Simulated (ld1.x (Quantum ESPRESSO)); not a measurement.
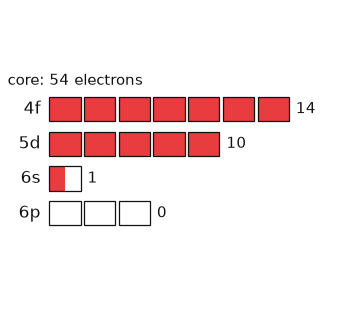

The valence shells of the reference configuration: a box for each of the 2l + 1 orbitals, shaded by the share of the shell that is filled, with the electron count at the right.

Au: pseudopotential generation (part 1 of 2)

System: gold (Au, Z = 79), core [Xe], reference valence 4f14 5d10 6s1 6p0, valence charge 25.
Method: TM semilocal potential, PBEsol, scalar-relativistic, made with ld1.x (Quantum ESPRESSO) 7.5.

### The input
```
 &input
   title='Au', zed=79., rel=1, dft='PBESOL', iswitch=3,
   config='[Xe] 4f14 5d10 6s1 6p0',
   nld=4, rlderiv=3.50, eminld=-8.0, emaxld=5.0, deld=0.04
 /
 &inputp
   pseudotype=1, tm=.true., lloc=0,
   nlcc=.false.,
   file_pseudopw='Au.pp', file_wfcaegen='ae.wfc', file_wfcncgen='nc.wfc'
 /
4
6P  2  1   0.00   0.00  3.20  3.20  0.0
5D  3  2  10.00   0.00  1.60  1.60  0.0
4F  4  3  14.00   0.00  0.55  0.55  0.0
6S  1  0   1.00   0.00  1.75  1.75  0.0
 &test
   configts(1)='4f14 5d10 6s1 6p0'
 /
```

### Input of the test run
```
 &input
   title='Au', zed=79., rel=1, dft='PBESOL', iswitch=2,
   config='[Xe] 4f14 5d10 6s1 6p0'
 /
 &test
   file_pseudo='Au.pp', nconf=8,
   configts(1)='4f14 5d10 6s1 6p0',
   configts(2)='4f14 5d10 6s0 6p0',
   configts(3)='4f14 5d9 6s0 6p0',
   configts(4)='4f14 5d8 6s0 6p0',
   configts(5)='4f14 5d9 6s1 6p1',
   configts(6)='4f13 5d10 6s1 6p0',
   configts(7)='4f14 5d9 6s1 6p0',
   configts(8)='4f14 5d10 6s0 6p1'
 /
```

Hardware: 1 CPU thread, shared host.

Run as:
```bash
ld1.x < Au.in > Au.out
```

### Output
```
     Program LD1 v.7.5
     --------------------------- All-electron run ----------------------------

     Au
     scalar relativistic calculation

     atomic number is 79.00
     dft =PBESOL   lsd =0 sic =0 latt =0  beta=0.20 tr2=1.0E-14
     Exchange-correlation= PBESOL
                           (   1   4  10   8   0   0   0)
     mesh =1279 r(mesh) = 100.03820 a.u. xmin = -7.00 dx = 0.01250
     1 Ry =  13.60569312 eV, c = 137.03599908

     n l     nl                  e(Ry)          e(Ha)          e(eV)
     1 0     1S 1( 2.00)     -5935.7576     -2967.8788    -80760.0967
     2 0     2S 1( 2.00)     -1047.3077      -523.6538    -14249.3469
     2 1     2P 1( 6.00)      -905.3791      -452.6896    -12318.3104
     3 0     3S 1( 2.00)      -247.1762      -123.5881     -3363.0041
     3 1     3P 1( 6.00)      -206.0203      -103.0101     -2803.0489
     4 0     4S 1( 2.00)       -53.6236       -26.8118      -729.5858
     4 1     4P 1( 6.00)       -40.1299       -20.0650      -545.9954
     3 2     3D 1(10.00)      -162.0761       -81.0381     -2205.1580
     5 0     5S 1( 2.00)        -7.9699        -3.9850      -108.4366
     5 1     5P 1( 6.00)        -4.3955        -2.1978       -59.8042
     4 2     4D 1(10.00)       -23.9421       -11.9710      -325.7487
     4 3     4F 1(14.00)        -5.9675        -2.9838       -81.1921
     5 2     5D 1(10.00)        -0.5072        -0.2536        -6.9013
     6 0     6S 1( 1.00)        -0.4263        -0.2131        -5.7999
     6 1     6P 1( 0.00)        -0.0516        -0.0258        -0.7020

     final scf error:  5.2E-15 reached in  36 iterations

     Etot =  -38013.230814 Ry,  -19006.615407 Ha, -517196.353070 eV

     Ekin =   42540.318734 Ry,   21270.159367 Ha,  578790.522046 eV
     Encl =  -94610.850843 Ry,  -47305.425422 Ha,-1287246.202682 eV
     Eh   =   14771.373626 Ry,    7385.686813 Ha,  200974.776560 eV
     Exc  =    -714.072330 Ry,    -357.036165 Ha,   -9715.448995 eV

     normalization and overlap integrals

     s(1S/1S) =  1.000000  <r> =   0.0169  <r2> =    0.0004  r(max) =   0.0104
     s(2S/2S) =  1.000000  <r> =   0.0711  <r2> =    0.0060  r(max) =   0.0604
     s(2P/2P) =  1.000000  <r> =   0.0643  <r2> =    0.0050  r(max) =   0.0501
     s(3S/3S) =  1.000000  <r> =   0.1839  <r2> =    0.0387  r(max) =   0.1704
     s(3P/3P) =  1.000000  <r> =   0.1852  <r2> =    0.0398  r(max) =   0.1683
     s(4S/4S) =  1.000000  <r> =   0.4071  <r2> =    0.1870  r(max) =   0.3841
     s(4P/4P) =  1.000000  <r> =   0.4337  <r2> =    0.2138  r(max) =   0.4038
     s(3D/3D) =  1.000000  <r> =   0.1677  <r2> =    0.0329  r(max) =   0.1378
     s(5S/5S) =  1.000000  <r> =   0.9266  <r2> =    0.9637  r(max) =   0.8441
     s(5P/5P) =  1.000000  <r> =   1.0729  <r2> =    1.3036  r(max) =   0.9565
     s(4D/4D) =  1.000000  <r> =   0.4585  <r2> =    0.2429  r(max) =   0.4088
     s(4F/4F) =  1.000000  <r> =   0.4987  <r2> =    0.3016  r(max) =   0.3746
     s(5D/5D) =  1.000000  <r> =   1.6192  <r2> =    3.1812  r(max) =   1.2129
     s(6S/6S) =  1.000000  <r> =   2.8452  <r2> =    9.3488  r(max) =   2.3234
     s(6P/6P) =  1.000000  <r> =   5.0741  <r2> =   31.6865  r(max) =   3.5539

     ------------------------ End of All-electron run ------------------------

     --------------------- Generating NC pseudopotential ---------------------

      Generating local pot.: lloc=0, matching radius rcloc =   1.7500

      Wfc   6P  rcut= 3.176  Using Troullier-Martins method

      Wfc   5D  rcut= 1.617  Using Troullier-Martins method

      Wfc   4F  rcut= 0.552  Using Troullier-Martins method

     ------------------- End of pseudopotential generation -------------------

     --------------------------- All-electron run ----------------------------

     Au
     scalar relativistic calculation

     atomic number is 79.00
     dft =PBESOL   lsd =0 sic =0 latt =0  beta=0.20 tr2=1.0E-14
     Exchange-correlation= PBESOL
                           (   1   4  10   8   0   0   0)
     mesh =1279 r(mesh) = 100.03820 a.u. xmin = -7.00 dx = 0.01250
     1 Ry =  13.60569312 eV, c = 137.03599908

     n l     nl                  e(Ry)          e(Ha)          e(eV)
     1 0     1S 1( 2.00)     -5935.7576     -2967.8788    -80760.0967
     2 0     2S 1( 2.00)     -1047.3077      -523.6538    -14249.3469
     2 1     2P 1( 6.00)      -905.3791      -452.6896    -12318.3104
     3 0     3S 1( 2.00)      -247.1762      -123.5881     -3363.0041
     3 1     3P 1( 6.00)      -206.0203      -103.0101     -2803.0489
     4 0     4S 1( 2.00)       -53.6236       -26.8118      -729.5858
     4 1     4P 1( 6.00)       -40.1299       -20.0650      -545.9954
     3 2     3D 1(10.00)      -162.0761       -81.0381     -2205.1580
     5 0     5S 1( 2.00)        -7.9699        -3.9850      -108.4366
     5 1     5P 1( 6.00)        -4.3955        -2.1978       -59.8042
     4 2     4D 1(10.00)       -23.9421       -11.9710      -325.7487
     4 3     4F 1(14.00)        -5.9675        -2.9838       -81.1921
     5 2     5D 1(10.00)        -0.5072        -0.2536        -6.9013
     6 0     6S 1( 1.00)        -0.4263        -0.2131        -5.7999
     6 1     6P 1( 0.00)        -0.0516        -0.0258        -0.7020

     final scf error:  5.2E-15 reached in  36 iterations

     Etot =  -38013.230814 Ry,  -19006.615407 Ha, -517196.353070 eV

     Ekin =   42540.318734 Ry,   21270.159367 Ha,  578790.522046 eV
     Encl =  -94610.850843 Ry,  -47305.425422 Ha,-1287246.202682 eV
     Eh   =   14771.373626 Ry,    7385.686813 Ha,  200974.776560 eV
     Exc  =    -714.072330 Ry,    -357.036165 Ha,   -9715.448995 eV

     normalization and overlap integrals

     s(1S/1S) =  1.000000  <r> =   0.0169  <r2> =    0.0004  r(max) =   0.0104
     s(2S/2S) =  1.000000  <r> =   0.0711  <r2> =    0.0060  r(max) =   0.0604
     s(2P/2P) =  1.000000  <r> =   0.0643  <r2> =    0.0050  r(max) =   0.0501
     s(3S/3S) =  1.000000  <r> =   0.1839  <r2> =    0.0387  r(max) =   0.1704
     s(3P/3P) =  1.000000  <r> =   0.1852  <r2> =    0.0398  r(max) =   0.1683
     s(4S/4S) =  1.000000  <r> =   0.4071  <r2> =    0.1870  r(max) =   0.3841
     s(4P/4P) =  1.000000  <r> =   0.4337  <r2> =    0.2138  r(max) =   0.4038
     s(3D/3D) =  1.000000  <r> =   0.1677  <r2> =    0.0329  r(max) =   0.1378
     s(5S/5S) =  1.000000  <r> =   0.9266  <r2> =    0.9637  r(max) =   0.8441
     s(5P/5P) =  1.000000  <r> =   1.0729  <r2> =    1.3036  r(max) =   0.9565
     s(4D/4D) =  1.000000  <r> =   0.4585  <r2> =    0.2429  r(max) =   0.4088
     s(4F/4F) =  1.000000  <r> =   0.4987  <r2> =    0.3016  r(max) =   0.3746
     s(5D/5D) =  1.000000  <r> =   1.6192  <r2> =    3.1812  r(max) =   1.2129
     s(6S/6S) =  1.000000  <r> =   2.8452  <r2> =    9.3488  r(max) =   2.3234
     s(6P/6P) =  1.000000  <r> =   5.0741  <r2> =   31.6865  r(max) =   3.5539

     ------------------------ End of All-electron run ------------------------

     Computing logarithmic derivative in   3.48798
     Message from routine run_pseudo:
     Warning: convergence not achieved
     Computing logarithmic derivative in   3.48798
     Computing the partial wave expansion
       no projector for channel:   0
     R is outside the sphere for l=    1 j= 0.00
     R is outside the sphere for l=    2 j= 0.00
     R is outside the sphere for l=    3 j= 0.00

     ---------------------- Testing the pseudopotential ----------------------

     Au
     scalar relativistic calculation

     atomic number is 79.00   valence charge is 25.00
     dft =PBESOL   lsd =0 sic =0 latt =0  beta=0.20 tr2=1.0E-14
     mesh =1279 r(mesh) = 100.03820 xmin = -7.00 dx = 0.01250

     n l     nl             e AE (Ry)        e PS (Ry)    De AE-PS (Ry)
     4 3     4F   1(14.00)       -5.96751       -5.96633       -0.00117
     3 2     5D   1(10.00)       -0.50724       -0.50724        0.00000
     1 0     6S   1( 1.00)       -0.42628       -0.42628       -0.00000
     2 1     6P   1( 0.00)       -0.05160       -0.05161        0.00001

     eps = 1.7E-11  iter =201

     Etot =  -38013.230814 Ry,  -19006.615407 Ha, -517196.353070 eV
     Etotps =  -706.558037 Ry,    -353.279019 Ha,   -9613.211827 eV

     Ekin =    1346.813513 Ry,     673.406757 Ha,   18324.331355 eV
     Encl =   -1248.340756 Ry,    -624.170378 Ha,  -16984.541239 eV
     Ehrt =     635.596300 Ry,     317.798150 Ha,    8647.728214 eV
     Ecxc =     -57.860201 Ry,     -28.930101 Ha,    -787.228145 eV
     Epseu=   -1382.766893 Ry,    -691.383447 Ha,  -18813.502013 eV

     ---------------------- End of pseudopotential test ----------------------
```

### Output of the test run (extracts)
```
     ---------------------- Testing the pseudopotential ----------------------

     Au
     scalar relativistic calculation

     atomic number is 79.00   valence charge is 25.00
     dft =PBESOL   lsd =0 sic =0 latt =0  beta=0.20 tr2=1.0E-14
     mesh =1279 r(mesh) = 100.03820 xmin = -7.00 dx = 0.01250

     n l     nl             e AE (Ry)        e PS (Ry)    De AE-PS (Ry)
     4 3     4F   1(14.00)       -5.96751       -5.96633       -0.00117
     3 2     5D   1(10.00)       -0.50724       -0.50724        0.00000
     1 0     6S   1( 1.00)       -0.42628       -0.42628       -0.00000
     2 1     6P   1( 0.00)       -0.05160       -0.05161        0.00001

     eps = 3.7E-11  iter =201

     Etot =  -38013.230814 Ry,  -19006.615407 Ha, -517196.353070 eV
     Etotps =  -706.558037 Ry,    -353.279019 Ha,   -9613.211827 eV

     Ekin =    1346.813513 Ry,     673.406757 Ha,   18324.331355 eV
     Encl =   -1248.340756 Ry,    -624.170378 Ha,  -16984.541239 eV
     Ehrt =     635.596300 Ry,     317.798150 Ha,    8647.728214 eV
     Ecxc =     -57.860201 Ry,     -28.930101 Ha,    -787.228145 eV
     Epseu=   -1382.766893 Ry,    -691.383447 Ha,  -18813.502013 eV

     ---------------------- End of pseudopotential test ----------------------

     ---------------------- Testing the pseudopotential ----------------------

     Au
     scalar relativistic calculation

     atomic number is 79.00   valence charge is 25.00
     dft =PBESOL   lsd =0 sic =0 latt =0  beta=0.20 tr2=1.0E-14
     mesh =1279 r(mesh) = 100.03820 xmin = -7.00 dx = 0.01250

     n l     nl             e AE (Ry)        e PS (Ry)    De AE-PS (Ry)
     4 3     4F   1(14.00)       -6.58943       -6.57864       -0.01079  !
     3 2     5D   1(10.00)       -1.12868       -1.12753       -0.00115
     1 0     6S   1( 0.00)       -0.97196       -0.97162       -0.00034
     2 1     6P   1( 0.00)       -0.48608       -0.48665        0.00058

     eps = 7.6E-15  iter = 27

     Etot =  -38012.537066 Ry,  -19006.268533 Ha, -517186.914143 eV
     Etotps =  -705.864121 Ry,    -352.932060 Ha,   -9603.770616 eV
     dEtot_ae =       0.693748 Ry
     dEtot_ps =       0.693916 Ry,   Delta E=      -0.000168 Ry

     Ekin =    1347.676675 Ry,     673.838337 Ha,   18336.075264 eV
     Encl =   -1232.118615 Ry,    -616.059308 Ha,  -16763.827767 eV
     Ehrt =     620.418901 Ry,     310.209451 Ha,    8441.229175 eV
     Ecxc =     -57.437023 Ry,     -28.718512 Ha,    -781.470512 eV
     Epseu=   -1384.404058 Ry,    -692.202029 Ha,  -18835.776776 eV

     ---------------------- End of pseudopotential test ----------------------

     ---------------------- Testing the pseudopotential ----------------------

     Au
     scalar relativistic calculation

     atomic number is 79.00   valence charge is 25.00
     dft =PBESOL   lsd =0 sic =0 latt =0  beta=0.20 tr2=1.0E-14
     mesh =1279 r(mesh) = 100.03820 xmin = -7.00 dx = 0.01250

     n l     nl             e AE (Ry)        e PS (Ry)    De AE-PS (Ry)
     4 3     4F   1(14.00)       -7.56358       -7.56708        0.00351
     3 2     5D   1( 9.00)       -2.01124       -2.01203        0.00080
     1 0     6S   1( 0.00)       -1.67248       -1.67253        0.00005
     2 1     6P   1( 0.00)       -1.06545       -1.06534       -0.00011

     eps = 8.9E-15  iter = 27

     Etot =  -38010.976112 Ry,  -19005.488056 Ha, -517165.676280 eV
     Etotps =  -704.303369 Ry,    -352.151685 Ha,   -9582.535506 eV
     dEtot_ae =       2.254703 Ry
     dEtot_ps =       2.254668 Ry,   Delta E=       0.000034 Ry

     Ekin =    1346.318260 Ry,     673.159130 Ha,   18317.593097 eV
     Encl =   -1209.019270 Ry,    -604.509635 Ha,  -16449.545161 eV
     Ehrt =     597.921470 Ry,     298.960735 Ha,    8135.136029 eV
     Ecxc =     -56.597867 Ry,     -28.298934 Ha,    -770.053210 eV
     Epseu=   -1382.925963 Ry,    -691.462981 Ha,  -18815.666262 eV

     ---------------------- End of pseudopotential test ----------------------

     ---------------------- Testing the pseudopotential ----------------------

     Au
     scalar relativistic calculation

     atomic number is 79.00   valence charge is 25.00
     dft =PBESOL   lsd =0 sic =0 latt =0  beta=0.20 tr2=1.0E-14
     mesh =1279 r(mesh) = 100.03820 xmin = -7.00 dx = 0.01250

     n l     nl             e AE (Ry)        e PS (Ry)    De AE-PS (Ry)
     4 3     4F   1(14.00)       -8.65837       -8.68560        0.02723  !
     3 2     5D   1( 8.00)       -2.98828       -2.99443        0.00614  !
     1 0     6S   1( 0.00)       -2.44354       -2.45160        0.00806  !
     2 1     6P   1( 0.00)       -1.72646       -1.72838        0.00191

     eps = 4.2E-15  iter = 25

     Etot =  -38008.483989 Ry,  -19004.241994 Ha, -517131.769222 eV
     Etotps =  -701.807515 Ry,    -350.903758 Ha,   -9548.577682 eV
     dEtot_ae =       4.746825 Ry
     dEtot_ps =       4.750522 Ry,   Delta E=      -0.003697 Ry

     Ekin =    1344.547862 Ry,     672.273931 Ha,   18293.505601 eV
     Encl =   -1183.628377 Ry,    -591.814188 Ha,  -16104.084469 eV
     Ehrt =     573.615108 Ry,     286.807554 Ha,    7804.431130 eV
     Ecxc =     -55.638494 Ry,     -27.819247 Ha,    -757.000275 eV
     Epseu=   -1380.703614 Ry,    -690.351807 Ha,  -18785.429669 eV

     ---------------------- End of pseudopotential test ----------------------
```

(Continued in part 2.) Outcome of the run: generated; 4f isn't converged at 400 Ry in the Bessel test.

Timing: the calculation behind this took 3.9 s on one thread (processor not recorded).
